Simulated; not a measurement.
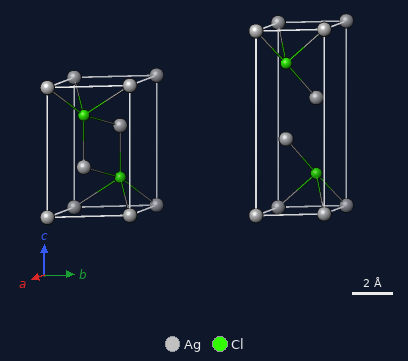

Two geometries of crystalline Ag3Cl2 (built on the A-type sesquioxide_164 type) (coarse preliminary run), drawn at one scale. One is the start of a relaxation, the other its converged end. Style: ball-and-stick. Shown: the cell of the calculation, slightly off an axis.

These are results of DFT PBE, scalar-relativistic, plane waves, PAW, not measurements. (plane-wave cutoff 420 eV; k-point mesh 6 × 6 × 4; occupations gaussian; smearing width 0.1 eV; no spin polarisation; cell and atoms relaxed; force threshold 0.04 eV/Å; at most 70 steps)

Which one is relaxed?

Answer. The right one is the relaxed one. Case: anti-A-type sesquioxide type (P-3m1, No. 164). After 17 accepted moves (19 points after the start) the energy has fallen by 252 meV per atom. Largest force component: 0.59 eV/Å at the start, 0.01 eV/Å at the end. Pressure: 4.92 GPa at the start and −0.02 GPa at the end. At 2 points the geometry stayed and the basis and grid were re-selected for the new cell (energy shift of 20.6 meV per atom at most each time). The largest moves relative to the cell, 0.50 Å, are those of Cl atoms. By element the largest moves are Cl 0.50 Å, Ag 0.40 Å. The drawn cell changes as follows: a = b 4.312 → 3.568 Å (−17.2 %), c 6.708 → 9.539 Å (+42.2 %); the volume changes by −2.6 %. Among the contacts that change: Ag–Cl 2.683 → 3.918 Å, Ag–Ag 3.159 → 2.848 Å, Ag–Cl 2.596 → 2.837 Å, Ag–Cl 2.983 → 2.759 Å. Bonds break: Ag–Cl (2.68 → 3.92 Å). Bond angles that change, for instance: Ag–Cl–Ag 112.3° → 77.9°, Cl–Ag–Cl 112.3° → 77.9°, Ag–Cl–Ag 75.9° → 100.7°. The space group stays P-3m1 (No. 164).

The PBE cell relaxation behind this (5 atoms in its input) needed 44 s of wall time on one thread of AMD EPYC 9R45 (Zen 5), with a peak memory of 0.47 GiB. The command was `dft run input.yaml --threads 1 --pin off --max-ram 2560MiB --backend cpu --events-out ev --progress --plain --runs-dir out`. The host was shared, and the program was a development build.
